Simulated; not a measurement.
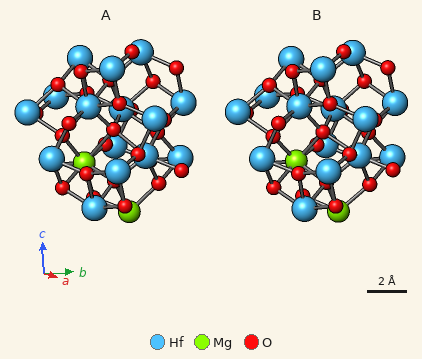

Two geometries of a defect cell of composition Hf30Mg2O64, drawn at one scale. One is the start of a relaxation, the other its converged end. Style: ball-and-stick. Shown: the atoms within 5.0 Å of the atom that moves most (axes of the cell of the calculation (origin shifted)), slightly off an axis.

All numbers below come from DFT, PBEsol, PAW, plane waves. (plane-wave cutoff 420 eV; k-point mesh 1 × 1 × 1; mesh shifted by (0.25, 0.25, 0.25); no spin polarisation; atoms relaxed in a fixed cell; force threshold 0.03 eV/Å; at most 80 steps)

Which one is relaxed?

Structure A is the relaxed one. An O atom moves most: 0.19 Å along [3 1 3]. By element the largest moves are O 0.19 Å, Mg 0.14 Å, Hf 0.13 Å. The lattice vectors keep their values. Some distances before and after: Mg–O 2.205 → 2.477 Å, Mg–O 2.241 → 2.487 Å, Hf–O 2.235 → 2.092 Å, Hf–O 1.963 → 2.091 Å. Among the angles between lasting bonds that change: Hf–O–Mg 102.6° → 94.7°, Hf–O–Hf 133.0° → 139.8°, Hf–O–Hf 134.3° → 140.4°. After 6 geometry steps the energy has fallen by 1.821 eV per cell of the calculation. The largest force component goes from 2.1 to 0.0079 eV/Å.

The PBEsol relaxation behind this (96 atoms in its input) took 9.6 s of wall time on one NVIDIA GB200 GPU, with 8 threads of Arm Neoverse V2. Launch command: `dft run in.yaml --threads 8 --pin off --max-ram 118750MiB --runs-dir r --events-out ev --progress --plain --backend cuda --devices 0, --max-vram 170GiB`. The host was shared, and the program was a development build.
